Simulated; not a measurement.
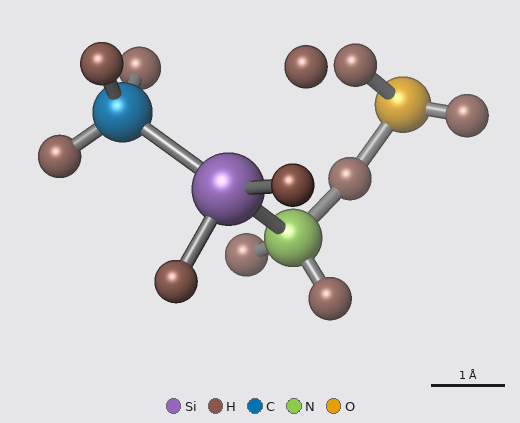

Starting structure of CH$_{11}$NOSi. A ball-and-stick model, seen at a tilt.

The reaction that was planned forms Si1–N7, H6–O9, H2–H8 and breaks Si1–H2, H6–N7, H8–O9 (atoms numbered from 1 in input order).

Computed with RKS PBE0-D4/def2-SVP.

Input
```yaml
crystal:
  periodic: [false, false, false]
  atoms:
    - {symbol: Si, position_ang: [-0.411200, -0.987500, -0.173800]}
    - {symbol: H, position_ang: [-0.011500, 0.102300, 1.510900]}
    - {symbol: H, position_ang: [-0.641900, -1.847400, -1.392300]}
    - {symbol: H, position_ang: [0.101100, -2.025000, 0.715400]}
    - {symbol: C, position_ang: [-1.998800, 0.049300, -0.194000]}
    - {symbol: H, position_ang: [1.471200, 0.737200, -0.045000]}
    - {symbol: N, position_ang: [0.983800, -0.011400, -0.881500]}
    - {symbol: H, position_ang: [0.773700, 0.814600, 1.521800]}
    - {symbol: O, position_ang: [1.797000, 1.432300, 0.994400]}
    - {symbol: H, position_ang: [-2.486800, 0.013400, -1.164500]}
    - {symbol: H, position_ang: [-2.697400, -0.356600, 0.529800]}
    - {symbol: H, position_ang: [-1.828900, 1.088900, 0.066100]}
    - {symbol: H, position_ang: [1.710900, -0.616500, -1.237500]}
    - {symbol: H, position_ang: [0.667100, 0.570500, -1.645900]}
    - {symbol: H, position_ang: [2.571600, 1.036100, 1.396100]}
basis:
  gaussian: {orbitals: def2-SVP}
hamiltonian: {xc: pbe0, dispersion: d4}
relax: {f_tol: 0.04, max_steps: 150, escape_saddle: false, constraints: [{distance: [0, 6]}, {distance: [5, 8]}, {distance: [1, 7]}, {distance: [0, 1]}, {distance: [5, 6]}, {distance: [7, 8]}]}
```

Command:
```bash
dft run in.yaml --threads 8 --pin off --events-out ev --progress --plain --max-ram 19148MiB
```

### What does the optimiser find from here?

The energy falls by 0.120 eV in 8 accepted moves (9 points after the start). The largest force component left free by the constraints goes from 0.7 to 0.027 eV/Å. The line search rejected the trial step at point 5 of the run, counted from 0. The forces were under the threshold at step 6 (counted from 0), but the run went on from there. H11 moves most after the best rigid fit: 0.42 Å. By element the largest moves are H 0.42 Å, Si 0.10 Å, N 0.07 Å, O 0.06 Å, C 0.05 Å. Among the contacts that change: Si1–H4 1.459 → 1.489 Å, Si1–C5 1.896 → 1.878 Å, Si1–H3 1.509 → 1.526 Å, C5–H11 1.085 → 1.101 Å. Among the angles between lasting bonds that change: H4–Si1–C5 133.6° → 124.1°, C5–Si1–N7 109.9° → 115.0°, H3–Si1–C5 100.1° → 103.0°. Among other motions, groups turn about Si1–C5 by about 25°.

Step by step:

```csv
step,"E − E(0), eV","largest force component, eV/Å",note
0,0.0000,0.6952,
1,-0.0624,0.4573,
2,-0.1031,0.1402,
3,-0.1119,0.2597,
4,-0.1168,0.0845,
5,-0.1140,0.1507,rejected
6,-0.1178,0.0320,
7,-0.1183,0.0833,
8,-0.1192,0.0635,
9,-0.1197,0.0267,
```

Final geometry:

```xyz
15

Si   -0.4099   -0.9577   -0.2743
H    -0.0659    0.0567    1.4688
H    -0.5996   -1.7505   -1.5643
H    -0.0258   -2.0425    0.6711
C    -2.0013    0.0323   -0.1489
H     1.5306    0.7237   -0.0198
N     1.0533   -0.0101   -0.8749
H     0.7187    0.7681    1.4196
O     1.7503    1.4618    1.0179
H    -2.7014   -0.2227   -0.9596
H    -2.4780   -0.1596    0.8244
H    -1.7848    1.1113   -0.1843
H     1.7596   -0.6551   -1.2332
H     0.7830    0.5710   -1.6721
H     2.4710    1.0734    1.5297
```

After the run, drawn alike:

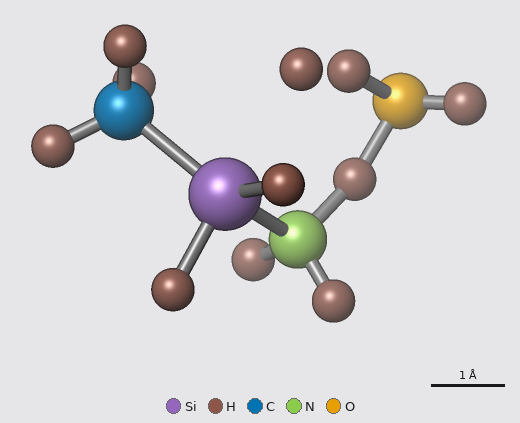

The PBE0-D4/def2-SVP run behind this (15 atoms in its input) needed 12 s (wall time) on 8 threads of Arm Neoverse V1. The host was shared with other jobs. The program was a development build.
